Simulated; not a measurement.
# TiAs (zincblende): from the first guess to the electronic structure

Aim: bring TiAs (zincblende) to zero pressure, then compute its bands, density of states and charges. The start comes from a prototype table, not from a measured structure.

Program: an electronic-structure code. Level of theory: DFT PBE, scalar-relativistic, plane waves, PAW. These are calculated values, not measurements.

1 further run of the same task is left out (it didn't finish). Runs told in other sessions of the task aren't counted.

### 1 Starting point

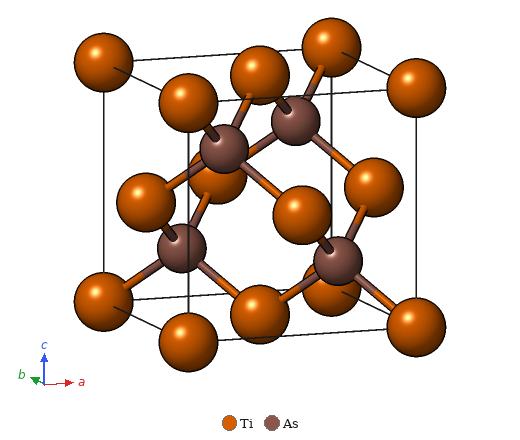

The starting structure, seen slightly off an axis (titanium orange, arsenic brown). Atoms on the faces are drawn again on the opposite ones. The cell drawn here is the conventional one.

Structure file:

```cif
data_structure
_symmetry_space_group_name_H-M 'F-43m'
_symmetry_Int_Tables_number 216
_cell_length_a 5.1576
_cell_length_b 5.1576
_cell_length_c 5.1576
_cell_angle_alpha 90.000
_cell_angle_beta 90.000
_cell_angle_gamma 90.000
_cell_volume 137.20
loop_
_atom_site_label
_atom_site_type_symbol
_atom_site_symmetry_multiplicity
_atom_site_Wyckoff_symbol
_atom_site_fract_x
_atom_site_fract_y
_atom_site_fract_z
_atom_site_occupancy
Ti1 Ti 4 a 0.00000 0.00000 0.00000 1
As1 As 4 d 0.25000 0.25000 0.75000 1
```

### 2 At the starting volume

File input.yaml:

```yaml
crystal:
  lattice:
    - [0.0, 2.578822049, 2.578822049]
    - [2.578822049, 0.0, 2.578822049]
    - [2.578822049, 2.578822049, 0.0]
  atoms:
    - { symbol: Ti, position: [0.0, 0.0, 0.0] }
    - { symbol: As, position: [0.25, 0.25, 0.25] }
basis:
  ecutwfc: 420
  ecutrho_ratio: 4
kpoints:
  mp_grid: { grid: [12, 12, 12] }
hamiltonian:
  xc: pbe
scf:
  occupations: { method: gaussian, width: 0.05 }
output:
  forces: true
  stress: true
  eigenvalues: true
```

Command:

```
dft run input.yaml --threads 2 --pin off --max-ram 2662MiB --backend cpu --events-out ev --progress --plain --runs-dir out
```

The log of the run, shortened:

```text
Warning: RAYON_NUM_THREADS=2 ignored (pool sized by the plan → 2); use --threads N
[...]
Pseudopotentials: kind: paw
Pseudopotential: Ti, paw, valence charge 12, recommended cutoff 420 eV (normal), Ti.paw
Pseudopotential: As, paw, valence charge 15, recommended cutoff 420 eV (normal), As.paw
Functional definition: PBE
[...]
Crystal: 2 atoms, lattice volume = 34.300 Å³
Basis set: ecut = 420 eV, 645 PW (Γ), exchange–correlation on 50×50×50 points (8 copies of the dense FFT grid, shifted against one another)
Bands: 18, of which v1, the nominal top of the filled ones, is band 14 counted from 1 (13 counted from 0)
Symmetry: 24 space group operations
Space group: F-43m (ITA 216), of the structure as read, at distance tolerance 3.2e-5 Å
k-points: 72 of 1728 (time reversal used)
[...]
SCF iter   1: F=—  HF=-7354.852964 eV  |F-HF|=—  |Δ(HF+E_count)|=         —  Δρ=4.24e-3  dr2=2.69e-3  ethr=1.77e-3  ⟨swp⟩=6.0  Hψ=6248  notcnv=0
[...]
SCF iter   6: F=-7354.854042 eV  HF=-7354.854042 eV  |F-HF|=7.89e-10  |Δ(HF+E_count)|=   3.10e-9  Δρ=2.37e-6  dr2=1.05e-9  ethr=9.09e-11  ⟨swp⟩=3.0  Hψ=4999  notcnv=0
[...]
SCF converged after 6 iterations
Free energy (F): -7354.854042 eV
[...]
E sigma→0 (E₀):  -7354.853339 eV
Entropy (-TS):   -0.001406 eV (-0.703 meV/atom)
Fermi energy:    13.470593 eV
[...]
--- Forces (eV/Å), atoms counted from 1 ---
  atom   1  Ti     0.00000000    -0.00000000     0.00000000
  atom   2  As    -0.00000000    -0.00000000     0.00000000
[...]
--- Stress (GPa, compression-positive) ---
       47.476498      -0.000000      -0.000000
       -0.000000      47.476498       0.000000
       -0.000000      -0.000000      47.476498
  P = ⅓ Tr σ = 47.4765 GPa (474.765 kbar)
--- Band table (eV; the first three rows and the last of 72) ---
  k-point 0: bands = ["-43.4185", "-21.8163", "-21.8163", "-21.8163", "-21.6698", "-21.6698", "-19.6436", "-19.6436", "-19.6436", "0.7044", "10.3342", "10.3342", "10.3342", "14.0839", "14.0839", "18.1360", "20.2925", "20.2925"]
[...]
```

Wall time 2.1 s (2 threads of Arm Neoverse V2, shared host); peak memory 0.35 GiB.

Result: volume 17.150 Å³/atom, pressure 47.48 GPa, no gap.

### 3 Stepping to 19.208 Å³/atom

input.yaml, as its differences from that of step 2:

```diff
@@ -2,5 +2,5 @@
   lattice:
-    - [0.0, 2.578822049, 2.578822049]
-    - [2.578822049, 0.0, 2.578822049]
-    - [2.578822049, 2.578822049, 0.0]
+    - [0.0, 2.6781036558, 2.6781036558]
+    - [2.6781036558, 0.0, 2.6781036558]
+    - [2.6781036558, 2.6781036558, 0.0]
   atoms:
```

Command:

```
dft run input.yaml --threads 2 --pin off --max-ram 2662MiB --backend cpu --events-out ev --progress --plain --runs-dir out
```

The log of the run, shortened:

```text
Warning: RAYON_NUM_THREADS=2 ignored (pool sized by the plan → 2); use --threads N
[...]
Pseudopotentials: kind: paw
Pseudopotential: Ti, paw, valence charge 12, recommended cutoff 420 eV (normal), Ti.paw
Pseudopotential: As, paw, valence charge 15, recommended cutoff 420 eV (normal), As.paw
Functional definition: PBE
[...]
Crystal: 2 atoms, lattice volume = 38.416 Å³
Basis set: ecut = 420 eV, 749 PW (Γ), exchange–correlation on 54×54×54 points (8 copies of the dense FFT grid, shifted against one another)
Bands: 18, of which v1, the nominal top of the filled ones, is band 14 counted from 1 (13 counted from 0)
Symmetry: 24 space group operations
Space group: F-43m (ITA 216), of the structure as read, at distance tolerance 3.4e-5 Å
k-points: 72 of 1728 (time reversal used)
[...]
SCF iter   1: F=—  HF=-7355.763632 eV  |F-HF|=—  |Δ(HF+E_count)|=         —  Δρ=3.39e-3  dr2=1.90e-3  ethr=1.77e-3  ⟨swp⟩=5.8  Hψ=6028  notcnv=0
[...]
SCF iter   6: F=-7355.764512 eV  HF=-7355.764512 eV  |F-HF|=8.19e-11  |Δ(HF+E_count)|=   2.36e-8  Δρ=5.28e-7  dr2=6.78e-11  ethr=5.02e-11  ⟨swp⟩=2.9  Hψ=4216  notcnv=0
[...]
SCF converged after 6 iterations
Free energy (F): -7355.764512 eV
[...]
E sigma→0 (E₀):  -7355.763827 eV
Entropy (-TS):   -0.001371 eV (-0.685 meV/atom)
Fermi energy:    11.736068 eV
[...]
--- Forces (eV/Å), atoms counted from 1 ---
  atom   1  Ti     0.00000000    -0.00000000     0.00000000
  atom   2  As    -0.00000000    -0.00000000     0.00000000
[...]
--- Stress (GPa, compression-positive) ---
       25.139320      -0.000000      -0.000000
        0.000000      25.139320       0.000000
       -0.000000       0.000000      25.139320
  P = ⅓ Tr σ = 25.1393 GPa (251.393 kbar)
--- Band table (eV; the first three rows and the last of 72) ---
  k-point 0: bands = ["-45.4160", "-23.4161", "-23.4161", "-23.4161", "-23.3141", "-23.3141", "-21.6465", "-21.6465", "-21.6465", "-0.5811", "8.8137", "8.8137", "8.8137", "12.2721", "12.2721", "15.7251", "17.7255", "17.7255"]
[...]
```

Wall time 2.5 s (2 threads of Arm Neoverse V2, shared host); peak memory 0.35 GiB.

This gives: volume 19.208 Å³/atom, pressure 25.14 GPa, no gap.

### 4 Volume 21.513 Å³/atom

input.yaml, as its differences from that of step 3:

```diff
@@ -2,5 +2,5 @@
   lattice:
-    - [0.0, 2.6781036558, 2.6781036558]
-    - [2.6781036558, 0.0, 2.6781036558]
-    - [2.6781036558, 2.6781036558, 0.0]
+    - [0.0, 2.7812074874, 2.7812074874]
+    - [2.7812074874, 0.0, 2.7812074874]
+    - [2.7812074874, 2.7812074874, 0.0]
   atoms:
```

Command:

```
dft run input.yaml --threads 2 --pin off --max-ram 2662MiB --backend cpu --events-out ev --progress --plain --runs-dir out
```

The log of the run, shortened:

```text
Warning: RAYON_NUM_THREADS=2 ignored (pool sized by the plan → 2); use --threads N
[...]
Pseudopotentials: kind: paw
Pseudopotential: Ti, paw, valence charge 12, recommended cutoff 420 eV (normal), Ti.paw
Pseudopotential: As, paw, valence charge 15, recommended cutoff 420 eV (normal), As.paw
Functional definition: PBE
[...]
Crystal: 2 atoms, lattice volume = 43.026 Å³
Basis set: ecut = 420 eV, 869 PW (Γ), exchange–correlation on 54×54×54 points (8 copies of the dense FFT grid, shifted against one another)
Bands: 18, of which v1, the nominal top of the filled ones, is band 14 counted from 1 (13 counted from 0)
Symmetry: 24 space group operations
Space group: F-43m (ITA 216), of the structure as read, at distance tolerance 3.5e-5 Å
k-points: 72 of 1728 (time reversal used)
[...]
SCF iter   1: F=—  HF=-7356.246634 eV  |F-HF|=—  |Δ(HF+E_count)|=         —  Δρ=2.77e-3  dr2=2.27e-3  ethr=1.77e-3  ⟨swp⟩=5.6  Hψ=5826  notcnv=0
[...]
SCF iter   6: F=-7356.247214 eV  HF=-7356.247214 eV  |F-HF|=1.27e-11  |Δ(HF+E_count)|=   1.86e-8  Δρ=1.32e-6  dr2=4.22e-10  ethr=4.63e-11  ⟨swp⟩=2.8  Hψ=4818  notcnv=0
[...]
SCF converged after 6 iterations
Free energy (F): -7356.247214 eV
[...]
E sigma→0 (E₀):  -7356.246212 eV
Entropy (-TS):   -0.002003 eV (-1.002 meV/atom)
Fermi energy:    10.161247 eV
[...]
--- Forces (eV/Å), atoms counted from 1 ---
  atom   1  Ti     0.00000000    -0.00000000     0.00000000
  atom   2  As    -0.00000000     0.00000000    -0.00000000
[...]
--- Stress (GPa, compression-positive) ---
        9.700599       0.000000      -0.000000
        0.000000       9.700599       0.000000
       -0.000000       0.000000       9.700599
  P = ⅓ Tr σ = 9.7006 GPa (97.006 kbar)
--- Band table (eV; the first three rows and the last of 72) ---
  k-point 0: bands = ["-47.2418", "-24.9062", "-24.9062", "-24.9062", "-24.8366", "-24.8366", "-23.4694", "-23.4694", "-23.4694", "-1.7187", "7.4473", "7.4473", "7.4473", "10.6192", "10.6192", "13.5302", "15.3558", "15.3558"]
[...]
```

Wall time 2.6 s (2 threads of Arm Neoverse V2, shared host); peak memory 0.36 GiB.

This gives: volume 21.513 Å³/atom, pressure 9.70 GPa, no gap.

### 5 Volume 24.095 Å³/atom

input.yaml, as its differences from that of step 4:

```diff
@@ -2,5 +2,5 @@
   lattice:
-    - [0.0, 2.7812074874, 2.7812074874]
-    - [2.7812074874, 0.0, 2.7812074874]
-    - [2.7812074874, 2.7812074874, 0.0]
+    - [0.0, 2.8882806949, 2.8882806949]
+    - [2.8882806949, 0.0, 2.8882806949]
+    - [2.8882806949, 2.8882806949, 0.0]
   atoms:
```

Command:

```
dft run input.yaml --threads 2 --pin off --max-ram 2662MiB --backend cpu --events-out ev --progress --plain --runs-dir out
```

The log of the run, shortened:

```text
Warning: RAYON_NUM_THREADS=2 ignored (pool sized by the plan → 2); use --threads N
[...]
Pseudopotentials: kind: paw
Pseudopotential: Ti, paw, valence charge 12, recommended cutoff 420 eV (normal), Ti.paw
Pseudopotential: As, paw, valence charge 15, recommended cutoff 420 eV (normal), As.paw
Functional definition: PBE
[...]
Crystal: 2 atoms, lattice volume = 48.189 Å³
Basis set: ecut = 420 eV, 941 PW (Γ), exchange–correlation on 60×60×60 points (8 copies of the dense FFT grid, shifted against one another)
Bands: 18, of which v1, the nominal top of the filled ones, is band 14 counted from 1 (13 counted from 0)
Symmetry: 24 space group operations
Space group: F-43m (ITA 216), of the structure as read, at distance tolerance 3.6e-5 Å
k-points: 72 of 1728 (time reversal used)
[...]
SCF iter   1: F=—  HF=-7356.379905 eV  |F-HF|=—  |Δ(HF+E_count)|=         —  Δρ=4.11e-3  dr2=9.00e-3  ethr=1.77e-3  ⟨swp⟩=5.6  Hψ=5537  notcnv=0
[...]
SCF iter   7: F=-7356.379580 eV  HF=-7356.379580 eV  |F-HF|=2.35e-9  |Δ(HF+E_count)|=   3.00e-7  Δρ=4.51e-6  dr2=7.68e-9  ethr=3.70e-10  ⟨swp⟩=5.4  Hψ=5418  notcnv=0
[...]
SCF converged after 7 iterations
Free energy (F): -7356.379580 eV
[...]
E sigma→0 (E₀):  -7356.378230 eV
Entropy (-TS):   -0.002701 eV (-1.350 meV/atom)
Fermi energy:    8.732079 eV
[...]
--- Forces (eV/Å), atoms counted from 1 ---
  atom   1  Ti     0.00000000    -0.00000000    -0.00000000
  atom   2  As    -0.00000000     0.00000000     0.00000000
[...]
--- Stress (GPa, compression-positive) ---
       -0.550913       0.000000      -0.000000
        0.000000      -0.550913      -0.000000
       -0.000000       0.000000      -0.550913
  P = ⅓ Tr σ = -0.5509 GPa (-5.509 kbar)
--- Band table (eV; the first three rows and the last of 72) ---
  k-point 0: bands = ["-48.9003", "-26.2878", "-26.2878", "-26.2878", "-26.2412", "-26.2412", "-25.1217", "-25.1217", "-25.1217", "-2.7314", "6.2214", "6.2214", "6.2214", "9.1143", "9.1143", "11.5343", "13.1942", "13.1942"]
[...]
```

It took 3 s on 2 threads of Arm Neoverse V2, shared host; peak memory 0.37 GiB.

Read off: volume 24.095 Å³/atom, pressure -0.55 GPa, no gap.

### 6 Stepping to 23.907 Å³/atom

input.yaml, as its differences from that of step 5:

```diff
@@ -2,5 +2,5 @@
   lattice:
-    - [0.0, 2.8882806949, 2.8882806949]
-    - [2.8882806949, 0.0, 2.8882806949]
-    - [2.8882806949, 2.8882806949, 0.0]
+    - [0.0, 2.8807752709, 2.8807752709]
+    - [2.8807752709, 0.0, 2.8807752709]
+    - [2.8807752709, 2.8807752709, 0.0]
   atoms:
```

Command:

```
dft run input.yaml --threads 2 --pin off --max-ram 2662MiB --backend cpu --events-out ev --progress --plain --runs-dir out
```

The log of the run, shortened:

```text
Warning: RAYON_NUM_THREADS=2 ignored (pool sized by the plan → 2); use --threads N
[...]
Pseudopotentials: kind: paw
Pseudopotential: Ti, paw, valence charge 12, recommended cutoff 420 eV (normal), Ti.paw
Pseudopotential: As, paw, valence charge 15, recommended cutoff 420 eV (normal), As.paw
Functional definition: PBE
[...]
Crystal: 2 atoms, lattice volume = 47.814 Å³
Basis set: ecut = 420 eV, 941 PW (Γ), exchange–correlation on 60×60×60 points (8 copies of the dense FFT grid, shifted against one another)
Bands: 18, of which v1, the nominal top of the filled ones, is band 14 counted from 1 (13 counted from 0)
Symmetry: 24 space group operations
Space group: F-43m (ITA 216), of the structure as read, at distance tolerance 3.6e-5 Å
k-points: 72 of 1728 (time reversal used)
[...]
SCF iter   1: F=—  HF=-7356.380460 eV  |F-HF|=—  |Δ(HF+E_count)|=         —  Δρ=3.95e-3  dr2=8.20e-3  ethr=1.77e-3  ⟨swp⟩=5.6  Hψ=5576  notcnv=0
[...]
SCF iter   7: F=-7356.380208 eV  HF=-7356.380208 eV  |F-HF|=1.38e-9  |Δ(HF+E_count)|=   2.87e-7  Δρ=4.19e-6  dr2=7.09e-9  ethr=3.70e-10  ⟨swp⟩=5.3  Hψ=5154  notcnv=0
[...]
SCF converged after 7 iterations
Free energy (F): -7356.380208 eV
[...]
E sigma→0 (E₀):  -7356.378881 eV
Entropy (-TS):   -0.002655 eV (-1.327 meV/atom)
Fermi energy:    8.826139 eV
[...]
--- Forces (eV/Å), atoms counted from 1 ---
  atom   1  Ti     0.00000000    -0.00000000    -0.00000000
  atom   2  As    -0.00000000     0.00000000     0.00000000
[...]
--- Stress (GPa, compression-positive) ---
        0.018709      -0.000000      -0.000000
        0.000000       0.018709      -0.000000
       -0.000000       0.000000       0.018709
  P = ⅓ Tr σ = 0.0187 GPa (0.187 kbar)
--- Band table (eV; the first three rows and the last of 72) ---
  k-point 0: bands = ["-48.7914", "-26.1960", "-26.1960", "-26.1960", "-26.1482", "-26.1482", "-25.0132", "-25.0132", "-25.0132", "-2.6653", "6.3016", "6.3016", "6.3016", "9.2134", "9.2134", "11.6657", "13.3363", "13.3363"]
[...]
```

It took 2.8 s on 2 threads of Arm Neoverse V2, shared host; peak memory 0.37 GiB.

This gives: volume 23.907 Å³/atom, pressure 0.02 GPa, no gap.

### 7 The way to zero pressure

```
step  level      mesh  relaxed  volume (Å³/atom)  pressure (GPa)
   2    PBE  12×12×12  nothing            17.150           47.48
   3    PBE  12×12×12  nothing            19.208           25.14
   4    PBE  12×12×12  nothing            21.513            9.70
   5    PBE  12×12×12  nothing            24.095           -0.55
   6    PBE  12×12×12  nothing            23.907            0.02
```

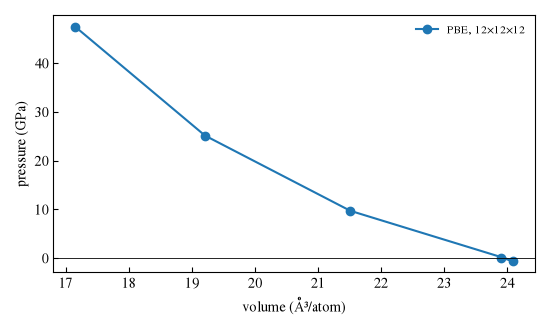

Pressure against volume, run by run.

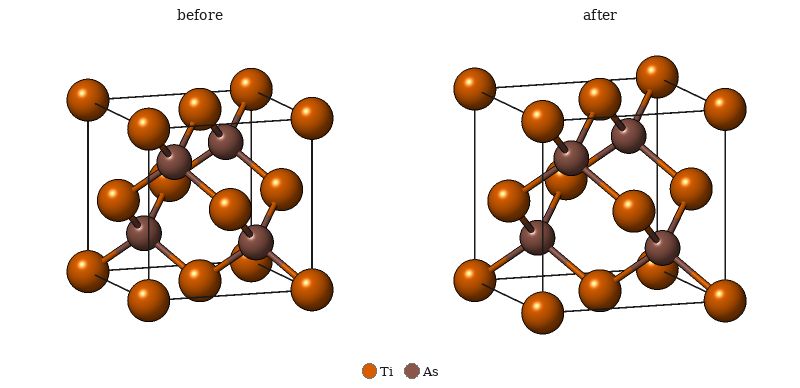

Before and after, drawn at the same scale. Drawn in the start's conventional cell.

The cell before and after:

| cell as typed | before | after | change |
| --- | --- | --- | --- |
| a (Å) | 3.647 | 4.074 | +11.7 % |
| b (Å) | 3.647 | 4.074 | +11.7 % |
| c (Å) | 3.647 | 4.074 | +11.7 % |
| volume (Å³/atom) | 17.150 | 23.907 | +39.4 % |
| shortest distance (Å) | 2.233 | 2.495 | +11.7 % |
| space group | F-43m | F-43m | same |

(Part 1 of 2 ends here.)
